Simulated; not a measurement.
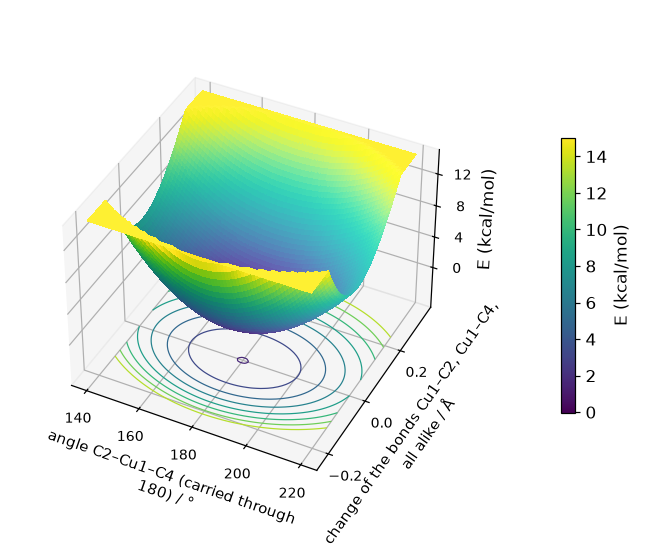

Energy landscape of [Cu(CN)2]-, charge −1. First axis: angle C2–Cu1–C4 (carried through 180). Second axis: change of the bonds Cu1–C2, Cu1–C4, all alike. Nothing is relaxed (all other coordinates rigid). The scan uses a 9 × 9 grid. Points are written as (first, second). All energies are given in kcal/mol relative to the lowest grid point. All numbers below come from RHF/def2-SVPD.

In the figure: a relief with its contours projected below, any walls above the top of the colour scale cut off. Between grid points the surface is interpolated. 

Question: Summarise what can be read from the map.

Answer: The lowest grid point is at (180°, −0.010 Å). It is the only kind of minimum in the scanned range. The highest grid point, (220°, −0.220 Å), lies 27.3 kcal/mol above the lowest. Round the minimum the two coordinates are nearly uncoupled.

The values on the grid:

```
second ↓, first →   140   150   160   170   180   190   200   210   220
            0.339  20.1  17.9  16.4  15.7  15.4  15.7  16.4  17.9  20.1
            0.269  15.9  13.5  11.9  11.0  10.7  11.0  11.9  13.5  15.9
            0.200  12.3   9.7   7.9   6.8   6.5   6.9   7.9   9.7  12.3
            0.130   9.5   6.6   4.6   3.4   3.1   3.4   4.6   6.6   9.5
            0.060   7.9   4.7   2.5   1.1   0.7   1.1   2.5   4.8   8.0
           −0.010   8.1   4.6   2.0   0.5   0.0   0.5   2.0   4.6   8.2
           −0.080  10.8   6.8   3.9   2.2   1.6   2.2   3.9   6.8  10.8
           −0.150  16.8  12.3   9.1   7.1   6.4   7.1   9.1  12.4  16.8
           −0.220  27.3  22.4  18.7  16.5  15.7  16.5  18.7  22.4  27.3
```

The input of one point:

```yaml
crystal:
  periodic: [false, false, false]
  atoms:
    - { symbol: Cu, position_ang: [0.000935, 0.000746, -5.0e-06] }
    - { symbol: C, position_ang: [0.000806, 0.010757, 1.986191] }
    - { symbol: "N", position_ang: [-0.001292, 0.015891, 3.132385] }
    - { symbol: C, position_ang: [-0.001108, -0.01008, -1.986194] }
    - { symbol: "N", position_ang: [-0.002517, -0.017325, -3.132377] }
total_charge: -1
basis:
  gaussian: { orbitals: def2-SVPD }
hamiltonian:
  xc: hf
output:
  forces: true
```

Each point was launched as `dft run input.yaml --threads 1 --pin off --max-ram 2560MiB --backend cpu --events-out ev --progress --plain --runs-dir out`. The whole map (81 points run) took 5.5 min on 1 thread of AMD EPYC 7R43 64-Core Processor (Zen 3), on a shared host.
